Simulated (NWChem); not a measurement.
**Property calculation, with input and output: C4H7**

System: C4H7, multiplicity 2.
Method: r2SCAN0/3-21G, UKS (NWChem 7.3.0).

The run did not end well. The geometry comes from this level: GFN2-xTB.

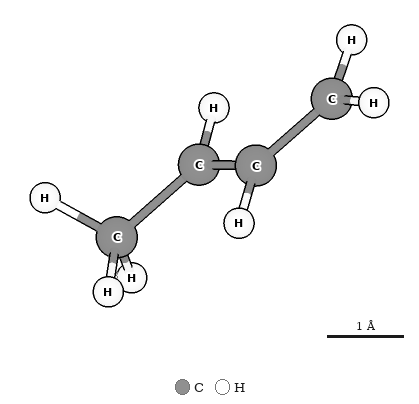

The structure as given in the input (ball-and-stick view, seen at a tilt). Bond lengths as drawn: C–C 1.37 to 1.48 Å and C–H 1.07 to 1.09 Å.

The input
```
start c4h7
memory 2200 mb
charge 0

geometry noautoz
  C       -1.299360       1.572240      -0.309140
  C       -0.182450       0.779680      -0.313870
  C       -0.107190      -0.469860       0.260650
  C        1.109460      -1.316030       0.251060
  H       -1.303390       2.541810      -0.771670
  H       -2.209830       1.245430       0.161760
  H        0.707770       1.159080      -0.802620
  H       -0.979320      -0.873120       0.755710
  H        1.436400      -1.529570       1.271690
  H        1.923590      -0.830170      -0.282130
  H        0.904330      -2.279500      -0.221430
end

basis
  C library 3-21G
  H library 3-21G
end

dft
  xc r2scan0
  mult 2
  grid medium
  direct
  iterations 100
  noprint "final vectors analysis"
end

property
  esp
  octupole
  quadrupole
end

task dft property
```

Machine: 1 thread of AMD EPYC (Zen 4), 16 GiB of memory available, shared host.

Command:
```bash
nwchem c4h7.nw > c4h7.out
```

The program's output
```
Northwest Computational Chemistry Package (NWChem) 7.3.0
             --------------------------------------------------------

           Job information
           ---------------

    nwchem branch   = 7.3.0
    use scalapack   = T
    input           = c4h7.nw
    prefix          = c4h7.
    data base       = ./c4h7.db
    status          = startup
    nproc           =        1

           Memory information
           ------------------

    heap     =     72089600 doubles =      550.0 Mbytes
    stack    =     72089597 doubles =      550.0 Mbytes
    global   =    144179200 doubles =     1100.0 Mbytes (distinct from heap & stack)
    total    =    288358397 doubles =     2200.0 Mbytes
    verify   = yes
    hardfail = no

           Directory information
           ---------------------

  0 permanent = .
  0 scratch   = .

                                NWChem Input Module
                                -------------------

 Scaling coordinates for geometry "geometry" by  1.889725989
 (inverse scale =  0.529177249)

 C1  symmetry detected

                             Geometry "geometry" -> ""
                             -------------------------

 Output coordinates in angstroms (scale by  1.889725989 to convert to a.u.)

  No.       Tag          Charge          X              Y              Z
 ---- ---------------- ---------- -------------- -------------- --------------
    1 C                    6.0000    -0.09327387     1.93974489     0.00049375
    2 C                    6.0000     0.37969769     0.65445994    -0.00098210
    3 C                    6.0000    -0.41380651    -0.47134579    -0.00121665
    4 C                    6.0000     0.11142280    -1.85715394     0.00045919
    5 H                    1.0000     0.57110931     2.78390585     0.00235977
    6 H                    1.0000    -1.14990544     2.14231959     0.00115441
    7 H                    1.0000     1.45392081     0.50831898    -0.00123954
    8 H                    1.0000    -1.48849658    -0.35578772    -0.00004684
    9 H                    1.0000    -0.23052288    -2.39603675     0.88750664
   10 H                    1.0000     1.19897902    -1.86676310    -0.01652034
   11 H                    1.0000    -0.25932485    -2.41018743    -0.86573922

      Atomic Mass
      -----------

      C                 12.000000
      H                  1.007825

 Effective nuclear repulsion energy (a.u.)     110.0130468396

            Nuclear Dipole moment (a.u.)
            ----------------------------
        X                 Y               Z
 ---------------- ---------------- ----------------
     0.0000000000    -0.0000000000     0.0000000000

            XYZ format geometry
            -------------------
    11
 geometry
 C                    -0.09327387     1.93974489     0.00049375
 C                     0.37969769     0.65445994    -0.00098210
 C                    -0.41380651    -0.47134579    -0.00121665
 C                     0.11142280    -1.85715394     0.00045919
 H                     0.57110931     2.78390585     0.00235977
 H                    -1.14990544     2.14231959     0.00115441
 H                     1.45392081     0.50831898    -0.00123954
 H                    -1.48849658    -0.35578772    -0.00004684
 H                    -0.23052288    -2.39603675     0.88750664
 H                     1.19897902    -1.86676310    -0.01652034
 H                    -0.25932485    -2.41018743    -0.86573922

 ==============================================================================
                                internuclear distances
 ------------------------------------------------------------------------------
       center one      |      center two      | atomic units |  angstroms
 ------------------------------------------------------------------------------
    2 C                |   1 C                |     2.58807  |     1.36955
    3 C                |   2 C                |     2.60281  |     1.37735
    4 C                |   3 C                |     2.80058  |     1.48200
    5 H                |   1 C                |     2.03004  |     1.07425
    6 H                |   1 C                |     2.03311  |     1.07588
    7 H                |   2 C                |     2.04869  |     1.08412
    8 H                |   3 C                |     2.04258  |     1.08089
    9 H                |   4 C                |     2.06506  |     1.09278
   10 H                |   4 C                |     2.05551  |     1.08773
   11 H                |   4 C                |     2.06456  |     1.09252
 ------------------------------------------------------------------------------
                         number of included internuclear distances:         10
 ==============================================================================

 ==============================================================================
                                 internuclear angles
 ------------------------------------------------------------------------------
        center 1       |       center 2       |       center 3       |  degrees
 ------------------------------------------------------------------------------
    2 C                |   1 C                |   5 H                |   121.59
    2 C                |   1 C                |   6 H                |   121.06
    5 H                |   1 C                |   6 H                |   117.35
    1 C                |   2 C                |   3 C                |   124.62
    1 C                |   2 C                |   7 H                |   117.95
    3 C                |   2 C                |   7 H                |   117.43
    2 C                |   3 C                |   4 C                |   124.07
    2 C                |   3 C                |   8 H                |   119.04
    4 C                |   3 C                |   8 H                |   116.89
    3 C                |   4 C                |   9 H                |   110.56
    3 C                |   4 C                |  10 H                |   111.26
    3 C                |   4 C                |  11 H                |   110.62
    9 H                |   4 C                |  10 H                |   108.73
    9 H                |   4 C                |  11 H                |   106.72
   10 H                |   4 C                |  11 H                |   108.81
 ------------------------------------------------------------------------------
                            number of included internuclear angles:         15
 ==============================================================================

                      Basis "ao basis" -> "" (cartesian)
                      -----
  [basis functions not shown]

 Summary of "ao basis" -> "" (cartesian)
 ------------------------------------------------------------------------------
       Tag                 Description            Shells   Functions and Types
 ---------------- ------------------------------  ------  ---------------------
 C                           3-21G                   5        9   3s2p
 H                           3-21G                   2        2   2s

                              NWChem Property Module
                              ----------------------

  itol2e modified to match energy
  convergence criterion.

                                 NWChem DFT Module
                                 -----------------

 Summary of "ao basis" -> "ao basis" (cartesian)
 ------------------------------------------------------------------------------
       Tag                 Description            Shells   Functions and Types
 ---------------- ------------------------------  ------  ---------------------
 C                           3-21G                   5        9   3s2p
 H                           3-21G                   2        2   2s

  Caching 1-el integrals
  itol2e modified to match energy
  convergence criterion.

            General Information
            -------------------
          SCF calculation type: DFT
          Wavefunction type:  spin polarized.
          No. of atoms     :    11
          No. of electrons :    31
           Alpha electrons :    16
            Beta electrons :    15
          Charge           :     0
          Spin multiplicity:     2
          Use of symmetry is: off; symmetry adaption is: off
          Maximum number of iterations: 100
          This is a Direct SCF calculation.
          AO basis - number of functions:    50
                     number of shells:    34
          Convergence on energy requested:  1.00D-07
          Convergence on density requested:  1.00D-05
          Convergence on gradient requested:  5.00D-04

              XC Information
              --------------
                     r^2SCAN0 Method XC Functional
                     Hartree-Fock (Exact) Exchange  0.250
               r^2SCAN metaGGA Exchange Functional  0.750
                     r^2SCAN Correlation Potential  1.000

             Grid Information
             ----------------
          Grid used for XC integration:  fine
          Radial quadrature: Mura-Knowles
          Angular quadrature: Lebedev.
          Tag              B.-S. Rad. Rad. Pts. Rad. Cut. Ang. Pts.
          ---              ---------- --------- --------- ---------
          C                   0.70       70          11.0       590
          H                   0.35       60          12.0       590
          Grid pruning is: on
          Number of quadrature shells:   700
          Spatial weights used:  Erf1

          Convergence Information
          -----------------------
          Convergence aids based upon iterative change in
          total energy or number of iterations.
          Levelshifting, if invoked, occurs when the
          HOMO/LUMO gap drops below (HL_TOL):  1.00D-02
          DIIS, if invoked, will attempt to extrapolate
          using up to (NFOCK): 10 stored Fock matrices.

                    Damping( 0%)  Levelshifting(0.5)       DIIS
                  --------------- ------------------- ---------------
          dE  on:    start            ASAP                start
          dE off:    2 iters        100 iters           100 iters

      Screening Tolerance Information
      -------------------------------
          Density screening/tol_rho:  1.00D-11
          AO Gaussian exp screening on grid/accAOfunc:  16
          CD Gaussian exp screening on grid/accCDfunc:  20
          XC Gaussian exp screening on grid/accXCfunc:  20
          Schwarz screening/accCoul:  1.00D-08

      Superposition of Atomic Density Guess
      -------------------------------------

 Sum of atomic energies:        -153.32843938

      Non-variational initial energy
      ------------------------------

 Total energy =    -155.979067
 1-e energy   =    -421.758000
 2-e energy   =     155.765886
 HOMO         =      -0.126251
 LUMO         =       0.101136

   Time after variat. SCF:      0.1
   Time prior to 1st pass:      0.1

 Grid_pts file          = ./c4h7.gridpts.0
 Record size in doubles =  12289        No. of grid_pts per rec  =   3070
 Max. records in memory =    149        Max. recs in file   = *********

           Memory utilization after 1st SCF pass:
           Heap Space remaining (MW):       36.70            36700960
          Stack Space remaining (MW):       72.09            72088772

   convergence    iter        energy       DeltaE   RMS-Dens  Diis-err    time
 ---------------- ----- ----------------- --------- --------- ---------  ------
 d= 0,ls=0.0,diis     1   -155.5747839128 -2.66D+02  4.23D-03  5.94D-02     1.3
                                                     4.52D-03  6.04D-02
 d= 0,ls=0.0,diis     2   -155.6053674716 -3.06D-02  2.44D-03  3.95D-03     2.3
                                                     2.32D-03  4.57D-03
 d= 0,ls=0.0,diis     3   -155.6057555762 -3.88D-04  1.45D-03  6.16D-03     3.4
                                                     1.14D-03  5.29D-03
 d= 0,ls=0.0,diis     4   -155.6092477752 -3.49D-03  6.14D-04  1.50D-04     4.5
                                                     5.20D-04  1.09D-04
 d= 0,ls=0.0,diis     5   -155.6096058931 -3.58D-04  1.55D-04  9.76D-06     5.7
                                                     2.87D-04  5.50D-05
  Resetting Diis
 d= 0,ls=0.0,diis     6   -155.6096566626 -5.08D-05  1.23D-04  1.52D-05     6.8
                                                     7.21D-05  4.07D-06
 d= 0,ls=0.0,diis     7   -155.6096658238 -9.16D-06  9.89D-06  7.51D-08     8.0
                                                     1.41D-05  2.42D-07
 d= 0,ls=0.0,diis     8   -155.6096659977 -1.74D-07  6.78D-06  8.27D-08     9.1
                                                     3.96D-06  2.28D-08
 d= 0,ls=0.0,diis     9   -155.6096660344 -3.67D-08  3.33D-06  7.33D-09    10.2
                                                     4.77D-06  2.76D-08

         Total DFT energy =     -155.609666034424
      One electron energy =     -425.212668648673
           Coulomb energy =      183.697191248708
    Exchange-Corr. energy =      -24.107235474061
 Nuclear repulsion energy =      110.013046839603

 Numeric. integr. density =       30.999997922940

     Total iterative time =     10.2s

   alpha - beta orbital overlaps
   -----------------------------

   alpha      1      2      3      4      5      6      7      8      9     10
    beta      2      4      1      3      5      6      7      8      9     10
 overlap   0.986  0.870  0.861  0.996  0.997  0.985  0.985  0.996  0.992  0.992

   alpha     11     12     13     14     15     16     17     18     19     20
    beta     11     12     13     14     15     16     17     18     19     20
 overlap   0.992  0.996  0.997  0.999  0.967  0.993  0.969  1.000  0.997  0.991

   alpha     21     22     23     24     25     26     27     28     29     30
    beta     21     23     22     24     25     26     27     28     29     30
 overlap   0.937  0.777  0.738  0.998  0.996  0.999  0.999  1.000  0.999  0.888

   alpha     31     32     33     34     35     36     37     38     39     40
    beta     32     31     33     36     35     34     37     38     39     40
 overlap   0.889  0.999  0.999  0.787  0.999  0.770  0.998  0.998  0.998  0.999

   alpha     41     42     43     44     45     46     47     48     49     50
    beta     41     42     43     44     45     46     47     48     49     50
 overlap   0.994  0.964  0.959  0.994  0.997  0.997  0.992  0.993  0.999  0.999

     --------------------------
     Expectation value of S2:
     --------------------------
      <S2> =      0.8116 (Exact =     0.7500)

 center of mass
 --------------
 x =  -0.00326117 y =   0.05429293 z =  -0.00025456

 moments of inertia (a.u.)
 ------------------
         442.191026841208           0.000000000000           0.000000000000
           0.000000000000          47.075463214119           0.000000000000
           0.000000000000           0.000000000000         478.199632081199

     Multipole analysis of the density
     ---------------------------------

     L   x y z        total         alpha         beta         nuclear
     -   - - -        -----         -----         ----         -------
     0   0 0 0     -0.000000    -16.000000    -15.000000     31.000000

     1   1 0 0     -0.012755      0.382119     -0.394874      0.000000
     1   0 1 0     -0.174628     -0.699324      0.524696     -0.000000
     1   0 0 1      0.002524      0.000487      0.002037      0.000000

     2   2 0 0    -17.682737    -26.237604    -25.566740     34.121606
     2   1 1 0      0.173694      0.716799      0.641190     -1.184296
     2   1 0 1     -0.001227     -0.001493      0.003082     -0.002816
     2   0 2 0    -17.726690   -147.719738   -137.594414    267.587462
     2   0 1 1      0.001293      0.008563     -0.005763     -0.001507
     2   0 0 2    -21.190941    -14.478461    -12.202888      5.490408

Note: The following floating-point exceptions are signalling: IEEE_UNDERFLOW_FLAG IEEE_DENORMAL

          -----------------
          Quadrupole Moment
          -----------------

 Center of charge (in au) is the expansion point
         X =       0.0000000 Y =      -0.0000000 Z =       0.0000000

 < R**2 > = 363.799845 a.u.  ( 1 a.u. = 0.280023 10**(-16) cm**2 )
 ( also called diamagnetic susceptibility )

   Second moments in atomic units

   Component  Electronic+nuclear     Point charges             Total
  --------------------------------------------------------------------------
      XX          -17.6827372666          0.0000000000        -17.6827372666
      YY          -17.7266901265          0.0000000000        -17.7266901265
      ZZ          -21.1909406724          0.0000000000        -21.1909406724
      XY            0.1736939271          0.0000000000          0.1736939271
      XZ           -0.0012272143          0.0000000000         -0.0012272143
      YZ            0.0012925576          0.0000000000          0.0012925576

   Second moments in buckingham(s)

   Component  Electronic+nuclear     Point charges             Total
  --------------------------------------------------------------------------
      XX          -23.7817078600          0.0000000000        -23.7817078600
      YY          -23.8408205447          0.0000000000        -23.8408205447
      ZZ          -28.4999292107          0.0000000000        -28.4999292107
      XY            0.2336028732          0.0000000000          0.2336028732
      XZ           -0.0016504941          0.0000000000         -0.0016504941
      YZ            0.0017383750          0.0000000000          0.0017383750

   Quadrupole moments in atomic units

   Component  Electronic+nuclear     Point charges             Total
  --------------------------------------------------------------------------
      XX            1.7760781328          0.0000000000          1.7760781328
      YY            1.7101488430          0.0000000000          1.7101488430
      ZZ           -3.4862269759          0.0000000000         -3.4862269759
      XY            0.2605408907          0.0000000000          0.2605408907
      XZ           -0.0018408215          0.0000000000         -0.0018408215
      YZ            0.0019388364          0.0000000000          0.0019388364

   Quadrupole moments in buckingham(s)

   Component  Electronic+nuclear     Point charges             Total
  --------------------------------------------------------------------------
      XX            2.3886670177          0.0000000000          2.3886670177
      YY            2.2999979906          0.0000000000          2.2999979906
      ZZ           -4.6886650083          0.0000000000         -4.6886650083
      XY            0.3504043098          0.0000000000          0.3504043098
      XZ           -0.0024757411          0.0000000000         -0.0024757411
      YZ            0.0026075624          0.0000000000          0.0026075624

 1 a.u. = 1.344911 Buckinghams = 1.344911 10**(-26) esu*cm**2

          ---------------
          Octupole Moment
          ---------------

 Center of charge (in au) is the expansion point
         X =       0.0000000 Y =      -0.0000000 Z =       0.0000000
 HF3CTR:  Insufficient scratch space.
          needed                     1180
          allocated                  1024
 alpha   :                      1
 E       :                     17
 G       :                   1169
 if you get this error doing higher multipoles witha small basis set, try modifying NWints/api/exact_mem.F:279
```

What the run reported

```json
{"quantity": "outcome", "value": "ended with an error"}
{"quantity": "basis functions", "value": "50"}
{"quantity": "wall time", "value": "11 s"}
{"quantity": "peak memory", "value": "0.31 GiB"}
```

The run ended with an error.
